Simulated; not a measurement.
# Scatterers in a linear Au-Cl chain, part 3 of 6

Which defect blocks the current most, and in which spin?

DFT PBE, plane waves, PAW; relaxation of a chain's period (the session's first sound run).

So far, absolute moment (μB): step 4 (relaxing the junction, 14 atoms, spin collinear, defect one …) 3.91.

### Step 5. Transmission between the leads, 14 atoms, spin collinear, defect one Au replaced by Ta

This step: DFT PBE, plane waves, PAW; transmission of a junction in a chain.

The cell is now read as a scatterer between two semi-infinite leads, named by two sites one period apart. The scattering states in its self-consistent potential are matched to the leads' states at each energy. One point across is taken, as for a wire in vacuum.

The input, input.yaml:

```yaml
crystal:
  lattice:
    - [7.5, 0.0, 0.0]
    - [0.0, 7.5, 0.0]
    - [0.0, 0.0, 32.7987395177]
  atoms:
    - { symbol: Au, position: [0.5, 0.5, -1.0e-10] }
    - { symbol: Cl, position: [0.5, 0.5, 0.0700957679] }
    - { symbol: Au, position: [0.5, 0.5, 0.1401915349] }
    - { symbol: Cl, position: [0.5, 0.5, 0.2102873029] }
    - { symbol: Au, position: [0.5, 0.5, 0.2803830704] }
    - { symbol: Cl, position: [0.5, 0.5, 0.3504788379] }
    - { symbol: Ta, position: [0.5, 0.5, 0.4241331434], spin: 1.41 }
    - { symbol: Cl, position: [0.5, 0.5, 0.4953784545] }
    - { symbol: Au, position: [0.5, 0.5, 0.5794253944] }
    - { symbol: Cl, position: [0.5, 0.5, 0.6495211619] }
    - { symbol: Au, position: [0.5, 0.5, 0.7196169299] }
    - { symbol: Cl, position: [0.5, 0.5, 0.7897126969] }
    - { symbol: Au, position: [0.5, 0.5, 0.8598084649] }
    - { symbol: Cl, position: [0.5, 0.5, 0.9299042324] }
magnetization:
  spin_polarized: true
kpoints:
  mp_grid: { grid: [1, 1, 4] }
scf:
  occupations: { method: fermi_dirac, width: 0.05 }
hamiltonian:
  xc: pbe
output:
  transmission:
    e_range: [-2, 2]
    de: 0.035
    kmesh: [1, 1]
    reduced_basis: true
    leads: [[12, 0]]
  dos: { projected: true, e_range: [-4, 3] }
  write_potential: true
  write_density: true
  volumetric_format: npy
  elf: true
```

Launch:

```bash
dft run input.yaml --threads 4 --pin off --max-ram 8192MiB --backend cpu --events-out ev --progress --plain --runs-dir out
```

Numbers of over 12 decimals in the logs are rounded to 6 here.

What it wrote:

```text
[...]
Crystal: 14 atoms, lattice volume = 1844.929 Å³
Basis set: ecut = 420 eV, 36125 PW (Γ)
Bands: 107, of which v1, the nominal top of the filled ones, is band 88 counted from 1 (87 counted from 0)
Symmetry: 8 space group operations
[...]
k-points: 3 of 4 (time reversal used)
[...]
Starting moments: Σ|m| = 1.41 μB on 1 of 14 sites
[...]
SCF iter   1: F=—  HF=-96381.501777 eV  |F-HF|=—  |Δ(HF+E_count)|=         —  Δρ=1.02e-2 (↑1.02e-2 ↓9.51e-3)  dr2=1.24e1  dr2_m=6.33e-2  M=1.120 μB ∫|m|=1.263 μB  β_m=0.30  ethr=3.10e-3  ⟨swp⟩=11.0  Hψ=3265  notcnv=0  defer=8
[...]
SCF iter  34: F=-96379.157270 eV  HF=-96379.157270 eV  |F-HF|=6.02e-9  |Δ(HF+E_count)|=   2.46e-8  Δρ=5.29e-7 (↑5.29e-7 ↓3.82e-7)  dr2=1.42e-8  dr2_m=2.23e-9  M=3.801 μB ∫|m|=3.941 μB  ethr=5.68e-11  ⟨swp⟩=24.0  Hψ=3339  notcnv=0
SCF 1 converged in 34 iterations: F = -96379.157270 eV  dr2 = 1.42e-8
[...]
at 6 of the mixer's solves, the last at iteration 17, it left a direction of its history that read negative out of its fit and stepped the other way along it
transmission: 82 of 492 steps passed
transmission: 123 of 492 steps passed
[...]
transmission: 492 of 492 steps passed
WARN: The output density's exchange-correlation potential varies sharply where the density is thin. Do not read a vacuum level from v_tot or v_xc, or from such a field of the output density. On a cell that repeats whose density bears no net charge and no dipole along the vacuum's axis use v_es (v_loc + v_h of the components); under efield.dipole_correction with no amplitude use v_es + v_field, which holds any externa [...]
Second SCF, for the conductance: iteration 1, dr2 9.869e-2 eV
Second SCF, for the conductance: iteration 2, dr2 1.146e-1 eV
Second SCF, for the conductance: iteration 3, dr2 3.036e0 eV
Second SCF, for the conductance: iteration 4, dr2 1.577e-2 eV
Second SCF, for the conductance: iteration 5, dr2 5.482e-4 eV
Second SCF, for the conductance: iteration 6, dr2 1.669e-2 eV
Second SCF, for the conductance: iteration 7, dr2 4.232e-4 eV
Second SCF, for the conductance: iteration 8, dr2 1.243e-4 eV
Second SCF, for the conductance: iteration 9, dr2 4.781e-6 eV
Second SCF, for the conductance: iteration 10, dr2 1.594e-6 eV
Second SCF, for the conductance: iteration 11, dr2 2.570e-8 eV
Second SCF, for the conductance: iteration 12, dr2 5.218e-10 eV
transmission: 82 of 492 steps passed
transmission: 123 of 492 steps passed
[...]
transmission: 492 of 492 steps passed
SCF converged after 34 iterations
Magnetization: 3.8011 μB (89.9006 up, 86.0994 down)
Absolute magnetization: 3.9454 μB (∫|ρ↑−ρ↓|, with the PAW one-centre terms)
[...]
Per-site moments (μB) at R_I (Å): [(0.00260298, 0.948359), (0.00295903, 0.948359), (0.00645545, 0.948359), (0.00497964, 0.948359), (0.010020, 0.948359), (-0.012825, 0.948359), (1.414395, 0.963912), (-0.020220, 0.963912), (0.044017, 0.948359), (0.017066, 0.948359), (0.011152, 0.948359), (0.00460591, 0.948359), (0.00324432, 0.948359), (0.00168822, 0.948359)]
Free energy (F): -96379.157270 eV
[...]
Internal energy: -96379.069625 eV  (E = F + TS)
E sigma→0 (E₀):  -96379.113448 eV
Entropy (-TS):   -0.087645 eV (-6.260 meV/atom)
Fermi energy:    -2.528004 eV
[...]
--- Band table (eV; the first three rows and the last of 6) ---
  k-point 0 ↑: bands = [... 84 lower, -3.8780, -3.4219, -3.4219, -3.1729, -3.1503, -2.5884, -2.4361, -2.4361, ... 15 higher]
  k-point 1 ↑: bands = [... 84 lower, -3.8735, -3.4233, -3.4233, -3.1729, -3.1503, -2.5581, -2.4360, -2.4360, ... 15 higher]
  k-point 2 ↑: bands = [... 84 lower, -3.8692, -3.4246, -3.4246, -3.1729, -3.1503, -2.5157, -2.4359, -2.4359, ... 15 higher]
  k-point 2 ↓: bands = [... 84 lower, -3.4138, -3.4138, -2.3564, -2.1959, -2.1401, -1.2824, -1.2824, -1.0356, ... 15 higher]
--- Transmission ---
  basis      : 497 plane waves across, 41 finite elements along
  points     : 1, standing for a mesh of 1 x 1
[...]
crystal 0  : Cl1Au1, at the sites [12, 0], period 4.5981 Å, over 27.59 Å; its Hamiltonian steps by up to 342.3 meV: too much for a lead, lay more layers or, if its atoms are ordered, name the step of that order
[...]
filled         : 159.3 meV over the level at which it is neutral
    channels       : 0.000000e0 up, 0.000000e0 down
[...]
slowest decay  : 0.1370 /Å at (0.0000, 0.0000)
  junction   : crystal 0 to crystal 0, 1.85 to 30.05 Å
    transmission   : 0.000000e0 up, 0.000000e0 down
    error estimate : 0.000000e0 up, 0.000000e0 down from the reduction of the transverse basis, at the most 1.343498e-5 at 1.955000 eV
    conductance    : 3.2185e5 S/m² at 300 K (3.2412e5 on every other energy)
    error estimate : 0.7 % from the energy spacing and 0.0 % from band edges of the leads and from resonances (wavevectors taken as independent; lower de), 0.1 % from the reduction of the transverse basis, 2788.3 % from the steps of its leads' Hamiltonians or their offsets (lay more layers), 99.8 % from the distance to neutral
    resistance     : 2.9249e6 Ω µm² beyond half of each lead's own
```

Elapsed: 5.3 min, on 4 threads of Arm Neoverse V1, shared host; peak memory 4.4 GiB; 19 min of CPU time.

This step gave:

```yaml
energy_at_zero_smearing: -96379.1134 eV
total_moment: 3.801 μB
absolute_moment: 3.945 μB
transmission_at_the_energy_nearest_the_fermi_level_spin_up: 0
transmission_at_the_energy_nearest_the_fermi_level_spin_down: 0
channels_at_the_energy_nearest_the_fermi_level_spin_up: 0
channels_at_the_energy_nearest_the_fermi_level_spin_down: 0
step_of_the_lead_s_hamiltonian: 342.3 meV
slowest_decay_in_the_lead_at_the_energy_nearest_the_fermi_level: 0.137 Å⁻¹
conductance_of_the_junction: 2.34e-9 G₀
```

The transmission by energy, zero at the Fermi level:

| energy (eV) | spin up | spin down |
| --- | --- | --- |
| -2.000 | 0.00806 | 0.00293 |
| -1.790 | 0.00605 | 0.00206 |
| -1.615 | 0.00416 | 0.00134 |
| -1.405 | 0.00220 | 6.4e-4 |
| -1.195 | 0.00104 | 2.6e-4 |
| -0.985 | 5.2e-4 | 1.0e-4 |
| -0.810 | 3.2e-4 | 5.2e-5 |
| -0.600 | 0 | 0 |
| -0.390 | 0 | 0 |
| -0.215 | 0 | 0 |
| -0.005 | 0 | 0 |
| 0.205 | 0 | 0 |
| 0.415 | 0 | 0 |
| 0.590 | 0.118 | 0.157 |
| 0.800 | 0.143 | 0.145 |
| 1.010 | 0.159 | 0.140 |
| 1.185 | 0.173 | 0.141 |
| 1.395 | 0.189 | 0.145 |
| 1.605 | 0.205 | 0.151 |
| 1.815 | 0.218 | 0.156 |

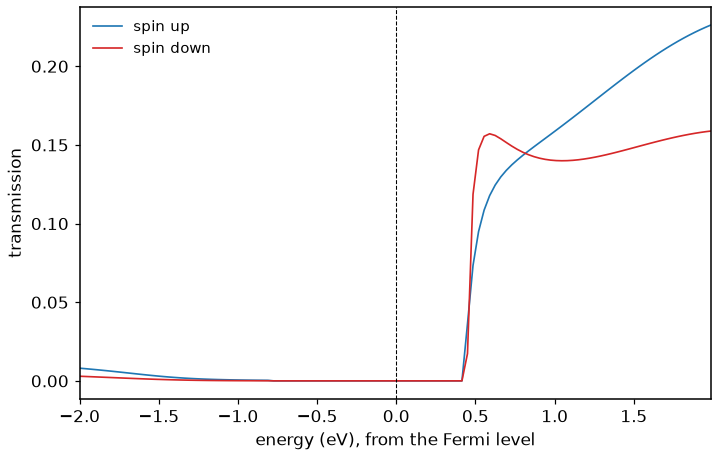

Transmission, plotted against energy.

Open channels of the lead against energy, zero at the Fermi level:

| energy (eV) | spin up | spin down |
| --- | --- | --- |
| -2.000 | 3 | 3 |
| -1.510 | 2 | 2 |
| -0.985 | 2 | 2 |
| -0.495 | 0 | 0 |
| -0.005 | 0 | 0 |
| 0.485 | 1 | 1 |
| 1.010 | 1 | 1 |
| 1.500 | 1 | 1 |

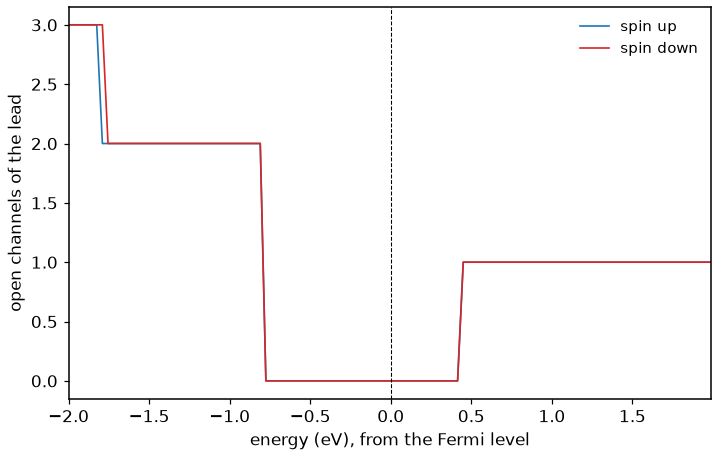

Open channels of the lead, plotted against energy.

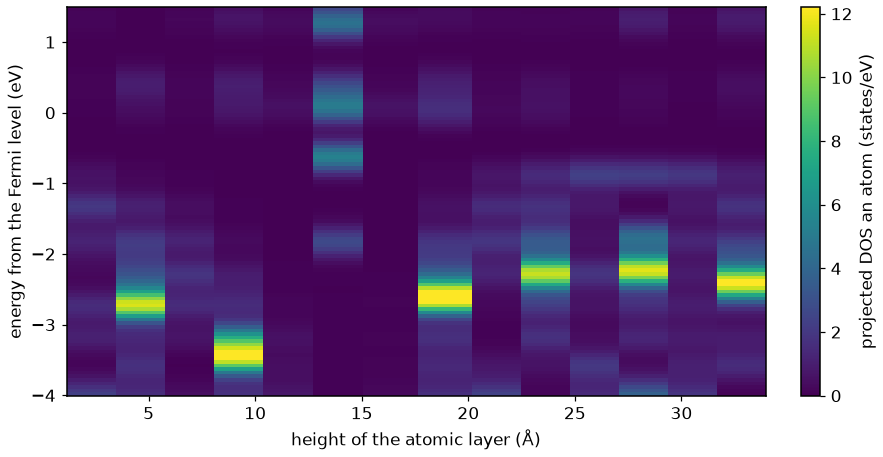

Projected DOS an atom over height of the atomic layer and energy from the Fermi level. Layers: Cl Au Cl Au Cl Ta Cl Au Cl Au Cl Au Cl Au (hydrogen named only where alone); broadened by a Gaussian of 0.15 eV, since few k-points sample the long cell.

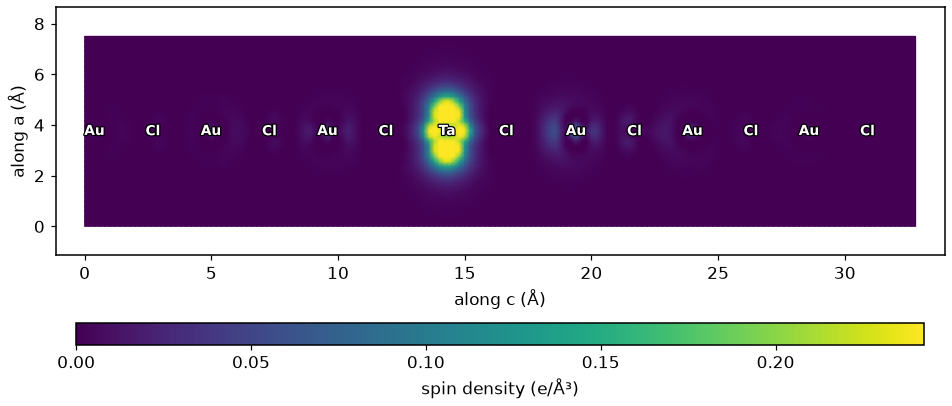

Spin density in the ca plane at fractional y = 0.500, with atoms of Au and Cl and Ta within 0.2 Å of it.

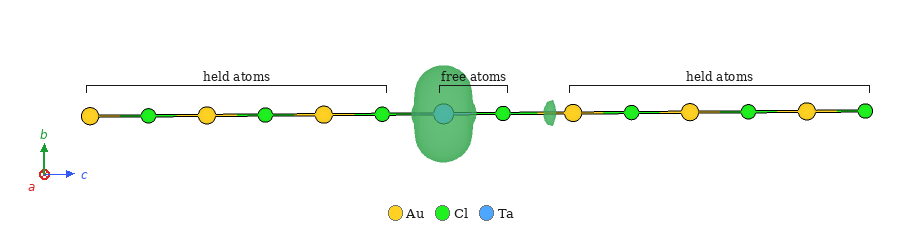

Surface of spin density = 0.036 e/Å³, which holds about 70 % of the integral of its size.

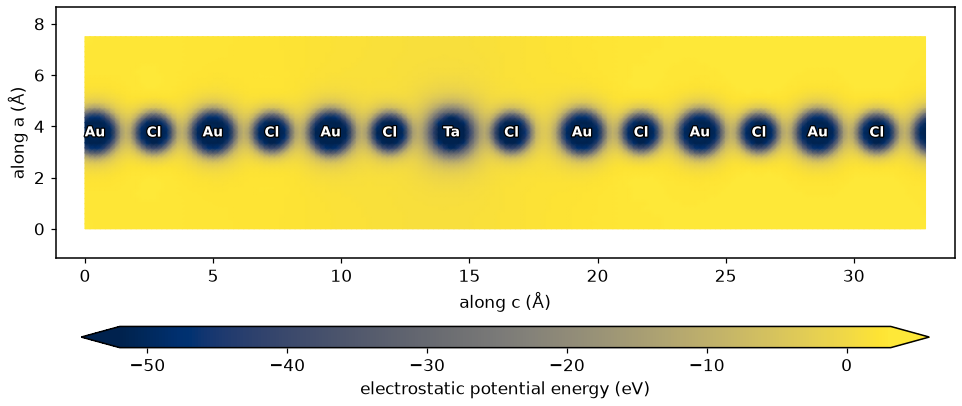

Electrostatic potential energy in the ca plane at fractional y = 0.500, with atoms of Au and Cl and Ta within 0.2 Å of it. With pseudopotentials it is smooth inside the atoms' cores, unlike the true potential.

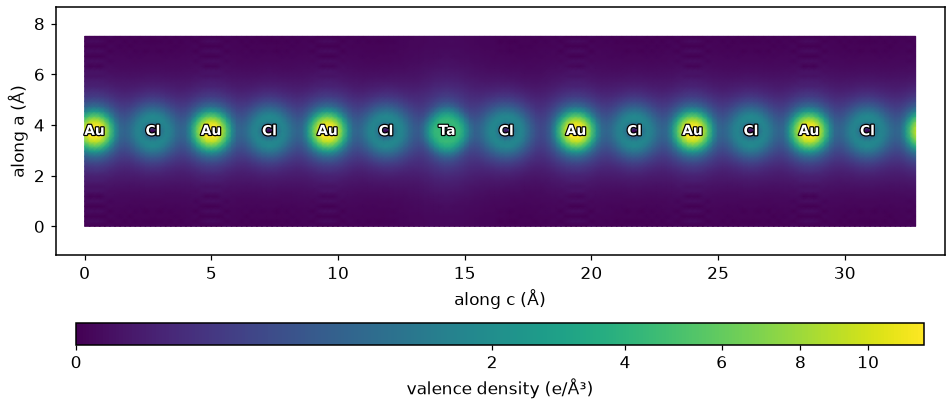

Valence density in the ca plane at fractional y = 0.500, with atoms of Au and Cl and Ta within 0.2 Å of it. It is the smooth field of the valence electrons, not physical close to the nuclei. The colour scale is stretched toward low values.

The conductance is 2.3e-9 G₀, with 0 spin-up and 0 spin-down channels open in the lead. The lead's Hamiltonian steps by 342.3 meV, which the program calls too much for a lead. The largest term of the program's error estimate is over 1000 %.

### Step 6. Relaxing the junction, 14 atoms, spin none, defect one Au replaced by Na

This step: DFT PBE, plane waves, PAW; relaxation of a junction in a chain, ends held.

System of this step: linear Au-Cl chain, one Au replaced by Na. The cell holds 14 atoms: 6 Au, 7 Cl and 1 Na. Cell: a = 7.500 Å, b = 7.500 Å, c = 32.727 Å, α = 90.0°, β = 90.0°, γ = 90.0°. Regions: held atoms, 12 atoms (6 Au and 6 Cl); free atoms, 2 atoms (1 Na and 1 Cl). Vacuum lies along a and b. The structure's axis is c.

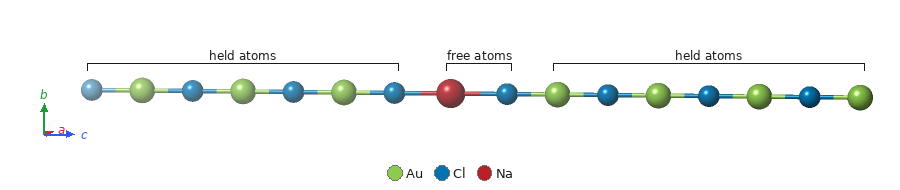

The cell of this step (gold green, chlorine blue, sodium red). Some periodic images of atoms are drawn too.

2 atoms at the defect are free to relax, while 12 stay where the perfect chain has them, so that the ends still repeat as a lead.

The input, input.yaml:

```yaml
crystal:
  lattice:
    - [7.5, 0.0, 0.0]
    - [0.0, 7.5, 0.0]
    - [0.0, 0.0, 32.7267395177]
  atoms:
    - { symbol: Au, position: [0.5, 0.5, 0.0] }
    - { symbol: Cl, position: [0.5, 0.5, 0.070249981] }
    - { symbol: Au, position: [0.5, 0.5, 0.140499962] }
    - { symbol: Cl, position: [0.5, 0.5, 0.210749942] }
    - { symbol: Au, position: [0.5, 0.5, 0.280999923] }
    - { symbol: Cl, position: [0.5, 0.5, 0.351249904] }
    - { symbol: Na, position: [0.5, 0.5, 0.429750019] }
    - { symbol: Cl, position: [0.5, 0.5, 0.508250134] }
    - { symbol: Au, position: [0.5, 0.5, 0.578500115] }
    - { symbol: Cl, position: [0.5, 0.5, 0.648750096] }
    - { symbol: Au, position: [0.5, 0.5, 0.719000077] }
    - { symbol: Cl, position: [0.5, 0.5, 0.789250058] }
    - { symbol: Au, position: [0.5, 0.5, 0.859500038] }
    - { symbol: Cl, position: [0.5, 0.5, 0.929750019] }
kpoints:
  mp_grid: { grid: [1, 1, 2] }
scf:
  occupations: { method: fermi_dirac, width: 0.05 }
hamiltonian:
  xc: pbe
relax:
  constraints: [{ sites: [0, 1, 2, 3, 4, 5, 8, 9, 10, 11, 12, 13] }]
  f_tol: 0.03
  max_steps: 40
```

What it wrote:

```text
[...]
Crystal: 14 atoms, lattice volume = 1840.879 Å³
Basis set: ecut = 420 eV, 36029 PW (Γ), exchange–correlation on 108×108×450 points (8 copies of the dense FFT grid, shifted against one another)
Bands: 104, of which v1, the nominal top of the filled ones, is band 86 counted from 1 (85 counted from 0)
Symmetry: 8 space group operations
k-points: 2
[...]
SCF iter   1: F=—  HF=-87940.371586 eV  |F-HF|=—  |Δ(HF+E_count)|=         —  Δρ=1.57e-3  dr2=7.50e-2  ethr=1.77e-3  ⟨swp⟩=8.5  Hψ=846  notcnv=0  defer=8
[...]
SCF iter   6: F=-87940.365208 eV  HF=-87940.365208 eV  |F-HF|=2.14e-7  |Δ(HF+E_count)|=   2.17e-6  Δρ=5.94e-6  dr2=5.34e-7  ethr=2.73e-9  ⟨swp⟩=2.0  Hψ=573  notcnv=0
SCF 1 converged in 6 iterations: F = -87940.365208 eV  dr2 = 5.34e-7
[...]
relax step   1: F+E_penalty+E_count = -87940.36520817 eV  Δ(F+E_penalty+E_count) = +0.000e0 eV  max|allowed force component| = 1.048e-1 eV/Å  Δτ_max = 0.0000 Å  (6 SCF iters, dr2 threshold 2.25e-5 eV, accepted)
[...]
SCF iter   5: F=-87940.365654 eV  HF=-87940.365654 eV  |F-HF|=7.28e-10  |Δ(HF+E_count)|=   2.87e-8  Δρ=6.71e-7  dr2=7.39e-9  ethr=5.81e-11  ⟨swp⟩=4.0  Hψ=654  notcnv=0
SCF 2 converged in 5 iterations: F = -87940.365654 eV  dr2 = 7.39e-9
[...]
relax step   2: F+E_penalty+E_count = -87940.36565443 eV  Δ(F+E_penalty+E_count) = -4.463e-4 eV  max|allowed force component| = 2.724e-2 eV/Å  Δτ_max = 0.0068 Å  (5 SCF iters, accepted)
SCF converged after 5 iterations
Free energy (F): -87940.365654 eV
[...]
Internal energy: -87940.365653 eV  (E = F + TS)
E sigma→0 (E₀):  -87940.365654 eV
Entropy (-TS):   -0.000001 eV (-0.000 meV/atom)
Fermi energy:    -3.044023 eV
[...]
--- Forces (eV/Å), atoms counted from 1 ---
  atom   1  Au     0.00000000     0.00000000    -0.00133860
  atom   2  Cl     0.00000000     0.00000000     0.00938902
  atom   3  Au     0.00000000     0.00000000     0.00283231
  atom   4  Cl     0.00000000     0.00000000    -0.03190988
  atom   5  Au    -0.00000000     0.00000000     0.28023286
  atom   6  Cl     0.00000000     0.00000000    -0.09533016
  atom   7  Na     0.00000000     0.00000000    -0.00050644
  atom   8  Cl    -0.00000000     0.00000000     0.02724423
  atom   9  Au    -0.00000000     0.00000000    -0.21691721
  atom  10  Cl    -0.00000000     0.00000000     0.03819974
  atom  11  Au     0.00000000     0.00000000    -0.00371060
  atom  12  Cl    -0.00000000     0.00000000    -0.00918371
  atom  13  Au     0.00000000     0.00000000     0.00070228
  atom  14  Cl    -0.00000000     0.00000000     0.00029056
  max |Σ_I F_I| component: 5.62e-6 eV/Å
--- Relaxed structure (2 steps of the walk, 2 accepted, 0 SCFs on fresh bases) ---
  F+E_penalty+E_count = -87940.36565443 eV   max|allowed force component| = 2.724e-2 eV/Å
  atoms:
    - { symbol: Au, position: [0.5, 0.5, 1.4285715418156057e-10] }
    - { symbol: Cl, position: [0.5, 0.5, 0.070250] }
    - { symbol: Au, position: [0.5, 0.5, 0.140500] }
    - { symbol: Cl, position: [0.5, 0.5, 0.210750] }
    - { symbol: Au, position: [0.5, 0.5, 0.281000] }
    - { symbol: Cl, position: [0.5, 0.5, 0.351250] }
    - { symbol: Na, position: [0.5, 0.5, 0.429852] }
    - { symbol: Cl, position: [0.5, 0.5, 0.508456] }
    - { symbol: Au, position: [0.5, 0.5, 0.578500] }
    - { symbol: Cl, position: [0.5, 0.5, 0.648750] }
    - { symbol: Au, position: [0.5, 0.5, 0.719000] }
    - { symbol: Cl, position: [0.5, 0.5, 0.789250] }
    - { symbol: Au, position: [0.5, 0.5, 0.859500] }
    - { symbol: Cl, position: [0.5, 0.5, 0.929750] }
```

Elapsed: 9.1 s, on 4 threads; peak memory 2.1 GiB; 35 s of CPU time.

The steps of the relaxation:

| step | energy less that of the first step (eV) | largest force component (eV/Å) |
| --- | --- | --- |
| 1 | 0.0000 | 0.1048 |
| 2 | -0.0004 | 0.0272 |

Final coordinates:

```cif
data_structure
_symmetry_space_group_name_H-M 'P 1'
_symmetry_Int_Tables_number 1
_cell_length_a 7.5000
_cell_length_b 7.5000
_cell_length_c 32.7267
_cell_angle_alpha 90.000
_cell_angle_beta 90.000
_cell_angle_gamma 90.000
_cell_volume 1840.88
loop_
_atom_site_label
_atom_site_type_symbol
_atom_site_fract_x
_atom_site_fract_y
_atom_site_fract_z
_atom_site_occupancy
Au1 Au 0.50000 0.50000 0.00000 1
Cl2 Cl 0.50000 0.50000 0.07025 1
Au3 Au 0.50000 0.50000 0.14050 1
Cl4 Cl 0.50000 0.50000 0.21075 1
Au5 Au 0.50000 0.50000 0.28100 1
Cl6 Cl 0.50000 0.50000 0.35125 1
Na7 Na 0.50000 0.50000 0.42985 1
Cl8 Cl 0.50000 0.50000 0.50846 1
Au9 Au 0.50000 0.50000 0.57850 1
Cl10 Cl 0.50000 0.50000 0.64875 1
Au11 Au 0.50000 0.50000 0.71900 1
Cl12 Cl 0.50000 0.50000 0.78925 1
Au13 Au 0.50000 0.50000 0.85950 1
Cl14 Cl 0.50000 0.50000 0.92975 1
```

The largest force component on a free atom ends at 0.027 eV/Å, under the limit of 0.03. Na ends nearest to Cl at 2.57 Å and Cl at 2.57 Å.

[end of part 3 of 6]

[Logs are printed without paths, hosts, clocks, repeated set-up lines and the standing remarks that a program may print on its own settings, such as how far it seeks lower states.]

[Hosts, paths, dates, database ids (printed as entryN), source tags and the programs' standing remarks are cut or masked in the printed files.]
